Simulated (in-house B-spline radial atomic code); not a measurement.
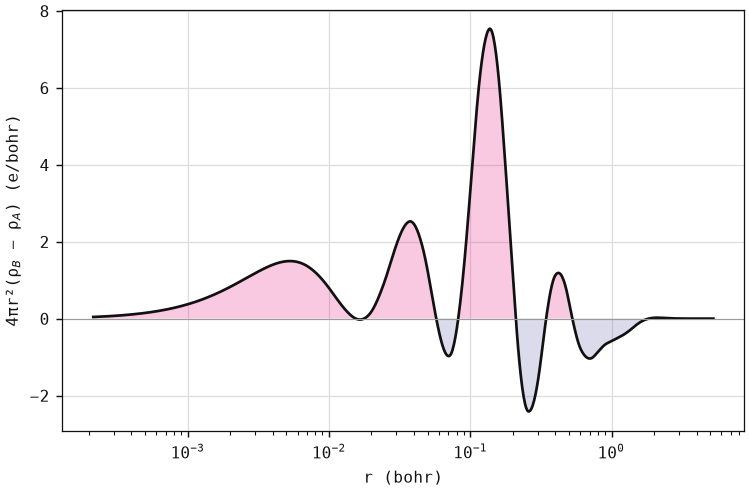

The Np¹¹⁺ ion was computed in two configurations: [Ne] 3s1 3p6 3d10 4s2 4p6 4d10 4f14 5s2 5p6 5d10 5f1 6s2 6p2 (open shells shared over both j by 2j + 1); [Xe] 4f14 5d10 6s2 6p2 (open shells shared over both j by 2j + 1). The calculation used an in-house B-spline radial code at this level: Dirac-Hartree-Fock, average of configuration, Fermi nucleus, basis-set limit.

The plot shows the radial density of run B less that of run A; on the logarithmic r axis, areas aren't charges.

> Assign A and B and describe the change of the density.

A is [Ne] 3s1 3p6 3d10 4s2 4p6 4d10 4f14 5s2 5p6 5d10 5f1 6s2 6p2 (open shells shared over both j by 2j + 1); B is [Xe] 4f14 5d10 6s2 6p2 (open shells shared over both j by 2j + 1). B holds 0.80 electrons more than A where the difference is positive (most at r = 0.14 bohr) and 0.80 electrons fewer where it is negative (most at r = 0.26 bohr), with no net change. The energy of B less that of A is −5787 eV.

Of two timed runs behind this, the shorter took 1.4 s of wall time and the longer 1.8 s, on one thread (processor not recorded).
